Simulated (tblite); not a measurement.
# CH4GaI (SMILES [CH3][GaH][I]): GFN2-xTB

Aim: the electronic atomisation energy of CH4GaI at GFN2-xTB, from 5 runs. 

The calculation is run with tblite 0.8.0.

16 further runs of the same task are left out: 16 set aside as unsound or not needed.

## Step 1: Starting point

The species is CH4GaI (7 atoms), meant as a singlet with charge 0. SMILES: `[CH3][GaH][I]`. Geometry: optimised at GFN2-xTB.

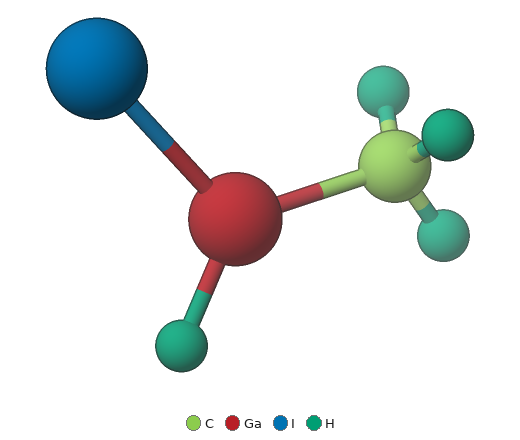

Viewed from a chosen angle; carbon green, gallium red, iodine blue, hydrogen teal.

## Step 2: Vibrational wavenumbers at GFN2-xTB

geom.xyz reads:

```xyz
7
start geometry
C      0.627302    -0.401297    -0.706445
Ga    -0.824988     0.245600     0.543431
I     -0.203750     1.772536     2.434983
H      0.239019    -0.943555    -1.571315
H      1.206346     0.458843    -1.060339
H      1.314990    -1.059210    -0.164548
H     -2.358920    -0.072927     0.524233
```

run.py reads:

```python
import json
import numpy as np
from tblite.interface import Calculator
from tblite.interface import symbols_to_numbers
from ase.data import atomic_masses

symbols = list(map(str, np.loadtxt("geom.xyz", skiprows=2, usecols=0, dtype=str, ndmin=1)))
numbers = np.array(symbols_to_numbers(symbols))
positions = np.loadtxt("geom.xyz", skiprows=2, usecols=(1, 2, 3), ndmin=2) / 0.52917721

tb = Calculator("GFN2-xTB", numbers, positions, charge=0, uhf=0)
tb.set("verbosity", 0)
tb.set("accuracy", 0.01)
result = tb.singlepoint()
h = 0.005  # bohr
n = positions.size
H, D = np.zeros((n, n)), np.zeros((n, 3))
for a in range(n):
    g, d = [], []
    for sign in (1, -1):
        x = positions.ravel().copy()
        x[a] += sign * h
        tb.update(x.reshape(-1, 3))
        y = tb.singlepoint()
        g.append(y.get('gradient').ravel())
        d.append(y.get('dipole'))
    H[a], D[a] = (g[0] - g[1]) / (2 * h), (d[0] - d[1]) / (2 * h)
mass = np.repeat(atomic_masses[numbers], 3)
H = (H + H.T) / 2 / np.sqrt(np.outer(mass, mass))
# project out translations and rotations
com = positions - atomic_masses[numbers] @ positions / atomic_masses[numbers].sum()
T = [np.tile(v, len(numbers)) for v in np.eye(3)] + [np.cross(com, v).ravel() for v in np.eye(3)]
U, sv, _ = np.linalg.svd((np.array(T) * np.sqrt(mass)).T)
Q = U[:, (sv > 1e-3 * sv.max()).sum():]
w, V = np.linalg.eigh(Q.T @ H @ Q)
freq = np.sign(w) * np.sqrt(np.abs(w)) * 5140.487
inten = (((Q @ V).T / np.sqrt(mass)) @ D) ** 2
inten = inten.sum(axis=1) * 974.88
print(f"E = {result.get('energy'):.8f} Eh, max gradient {np.abs(result.get('gradient')).max():.2e} Eh/bohr")
print("mode   frequency/cm^-1   IR/(km/mol)")
for i, (v, s) in enumerate(zip(freq, inten), 1):
    print(f"{i:4d} {v:14.2f} {s:14.3f}")
zpe = freq[freq > 0].sum() / 2 / 219474.63
print(f"imaginary modes: {(freq < -10).sum()}, zero-point energy {zpe:.6f} Eh = {zpe * 627.5095:.4f} kcal/mol")
out = {k: np.asarray(result.get(k)).tolist() for k in ("energy", "gradient", "charges", "dipole", "orbital-energies", "orbital-occupations")}
out.update(symbols=symbols, positions=(positions * 0.529177210903).tolist(), frequencies=freq.tolist(), intensities=inten.tolist(), zpe=zpe)
json.dump(out, open("results.json", "w"))
```

On the command line:

```
python run.py
```

Log:

```text
E = -9.23457451 Eh, max gradient 2.36e-05 Eh/bohr
mode   frequency/cm^-1   IR/(km/mol)
   1          20.79          0.009
   2          95.37          5.726
   3         271.97         16.167
   4         318.63         67.455
   5         509.04         78.909
   6         532.76        152.097
   7         635.69         81.072
   8         673.06        297.331
   9        1256.15          8.006
  10        1424.28          1.356
  11        1431.29          0.495
  12        1607.84        478.941
  13        2918.43         13.808
  14        2924.37         10.334
  15        2957.07         17.765
imaginary modes: 0, zero-point energy 0.040043 Eh = 25.1272 kcal/mol
```

Run time: 0.88 s. Hardware: 1 thread of Intel Xeon at 2.50GHz (Skylake/Cascade Lake), shared host.

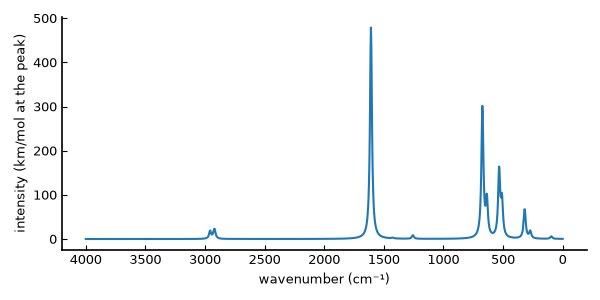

Harmonic infrared spectrum, unscaled, lines broadened by 10 cm⁻¹.

## Step 3: The C atom: a single-point energy at GFN2-xTB

xtb_job.py reads:

```python
import json
import numpy as np
from ase import Atoms
from ase.units import Bohr
from tblite.ase import TBLite
from ase.units import kJ, mol as mol_
from ase.units import Debye

system = Atoms(["C"], positions=Bohr * np.array([
    [0.000000, 0.000000, 0.000000],
]))
start = system.get_positions()

system.calc = TBLite(
    method="GFN2-xTB",
    charge=0,
    multiplicity=3,
    accuracy=0.1,
    spin_polarization=1.0,
)
print(f"Energy: {system.get_potential_energy() / (kJ / mol_):.6f} kJ/mol")
print(f"Dipole: {np.linalg.norm(system.get_dipole_moment()) / Debye:.4f} D")
for a, q in zip(system, system.get_charges()):
    print(f"{a.symbol}{a.index + 1} {q:+.4f}")
json.dump(dict(energy=system.get_potential_energy(), forces=system.get_forces().tolist(), dipole=system.get_dipole_moment().tolist(), charges=system.get_charges().tolist(),
               symbols=system.get_chemical_symbols(), start=start.tolist(), final=system.positions.tolist()), open("results.json", "w"))
```

Run the same way, it converges to -1.83865 Eh (log not shown).

## Step 4: The Ga atom: the energy at GFN2-xTB

geom.xyz reads:

```xyz
1

Ga     0.000000     0.000000     0.000000
```

calc.py reads:

```python
"""GFN2-xTB single point with ASE"""
import json
import numpy as np
from ase.io import read
from tblite.ase import TBLite
from ase.units import kJ, mol as mol_
from ase.units import Debye

molecule = read("geom.xyz")
start = molecule.get_positions()

molecule.calc = TBLite(
    method="GFN2-xTB",
    charge=0,
    multiplicity=2,
    accuracy=0.1,
    spin_polarization=1.0,
)
print(f"E: {molecule.get_potential_energy() / (kJ / mol_):.6f} kJ/mol")
print(f"Dipole: {np.linalg.norm(molecule.get_dipole_moment()) / Debye:.4f} D")
print("Charges:", np.round(molecule.get_charges(), 4))
json.dump(dict(energy=molecule.get_potential_energy(), forces=molecule.get_forces().tolist(), dipole=molecule.get_dipole_moment().tolist(), charges=molecule.get_charges().tolist(),
               symbols=molecule.get_chemical_symbols(), start=start.tolist(), final=molecule.positions.tolist()), open("results.json", "w"))
```

Run the same way, it converges to -1.08781 Eh (log not shown).

## Step 5: The H atom: the energy at GFN2-xTB

start.xyz reads:

```xyz
1

H      0.000000     0.000000     0.000000
```

job.py reads:

```python
import json
import numpy as np
from ase.io import read
from tblite.ase import TBLite
from ase.units import kJ, mol as mol_
from ase.units import Debye

atoms = read("start.xyz")
start = atoms.get_positions()

atoms.calc = TBLite(
    method="GFN2-xTB",
    multiplicity=2,
    accuracy=0.1,
    spin_polarization=1.0,
    verbosity=0,
)
print(f"Energy: {atoms.get_potential_energy() / (kJ / mol_):.6f} kJ/mol")
print(f"Dipole: {np.linalg.norm(atoms.get_dipole_moment()) / Debye:.4f} D")
for a, q in zip(atoms, atoms.get_charges()):
    print(f"{a.symbol}{a.index + 1} {q:+.4f}")
json.dump(dict(energy=atoms.get_potential_energy(), forces=atoms.get_forces().tolist(), dipole=atoms.get_dipole_moment().tolist(), charges=atoms.get_charges().tolist(),
               symbols=atoms.get_chemical_symbols(), start=start.tolist(), final=atoms.positions.tolist()), open("results.json", "w"))
```

Run the same way, it converges to -0.42930 Eh (log not shown).

## Step 6: The I atom: the energy at GFN2-xTB

xtb_job.py reads:

```python
# GFN2-xTB single point
import json
import numpy as np
from tblite.interface import Calculator

symbols = ["I"]
numbers = np.array([53])
positions = np.array([
    [0.000000, 0.000000, 0.000000],
]) / 0.52917721

calculator = Calculator("GFN2-xTB", numbers, positions, charge=0, uhf=1)
calculator.set("verbosity", 0)
calculator.set("accuracy", 0.1)
calculator.add("spin-polarization", 1.0)
result = calculator.singlepoint()

print(f"Total energy: {result.get('energy') * 27.211386:.8f} eV")
eps = np.atleast_2d(result.get("orbital-energies")) * 27.211386
occ = np.atleast_2d(result.get("orbital-occupations"))
filled = occ.sum(axis=0) if eps.shape[0] == 1 else occ[0]
homo = np.nonzero(filled > 0.5)[0].max()
print(f"HOMO {eps[0, homo]:.4f} eV")
if homo + 1 < eps.shape[1]:
    print(f"LUMO {eps[0, homo + 1]:.4f} eV, gap {eps[0, homo + 1] - eps[0, homo]:.4f} eV")
mu = result.get("dipole") * 2.541746
print(f"|mu|: {np.linalg.norm(mu):.4f} D, components " + " ".join(f"{c:.4f}" for c in mu))
q = result.get("charges")
print("Charges:", " ".join(f"{s}{i + 1}={c:+.4f}" for i, (s, c) in enumerate(zip(symbols, q))))
out = {k: np.asarray(result.get(k)).tolist() for k in ("energy", "gradient", "charges", "dipole", "orbital-energies", "orbital-occupations")}
out.update(symbols=symbols, positions=(positions * 0.529177210903).tolist())
json.dump(out, open("results.json", "w"))
```

Run the same way, it converges to -3.78537 Eh (log not shown).

## Step 7: Results

At GFN2-xTB:

| quantity | value |
| --- | --- |
| molecule: total energy | -9.23457 Eh |
| molecule: dipole moment | 6.39 D |
| molecule: HOMO energy | -11.59 eV |
| molecule: LUMO energy | -6.94 eV |
| molecule: HOMO–LUMO gap | 4.65 eV |
| molecule: largest force on an atom | 0.001 eV/Å |
| molecule: lowest harmonic wavenumber | 21 cm⁻¹ |
| molecule: highest harmonic wavenumber | 2957 cm⁻¹ |
| molecule: zero-point energy | 105.1 kJ/mol |
| C atom: total energy | -1.83865 Eh |
| C atom: dipole moment | 0.00 D |
| C atom: largest force on an atom | 0.000 eV/Å |
| Ga atom: total energy | -1.08781 Eh |
| Ga atom: dipole moment | 0.00 D |
| Ga atom: largest force on an atom | 0.000 eV/Å |
| H atom: total energy | -0.42930 Eh |
| H atom: dipole moment | 0.00 D |
| H atom: largest force on an atom | 0.000 eV/Å |
| I atom: total energy | -3.78537 Eh |
| I atom: dipole moment | 0.00 D |
| I atom: HOMO energy (as the program lists it) | -12.49 eV |
| I atom: LUMO energy (as the program lists it) | -0.49 eV |
| I atom: largest force on an atom | 0.000 eV/Å |
| electronic atomisation energy | 21.921 eV |

In words: Taking the molecule apart into free atoms costs 21.92 eV (506 kcal/mol), before zero-point energy and without spin-orbit coupling. Tight-binding and semi-empirical models aren't fitted to free atoms, so this value can be far from the true one. All 15 modes (molecule) are real, though the softest (21 cm⁻¹) is within numerical noise. Mulliken charges (molecule) run from -0.15 on C1 to +0.09 on Ga2.
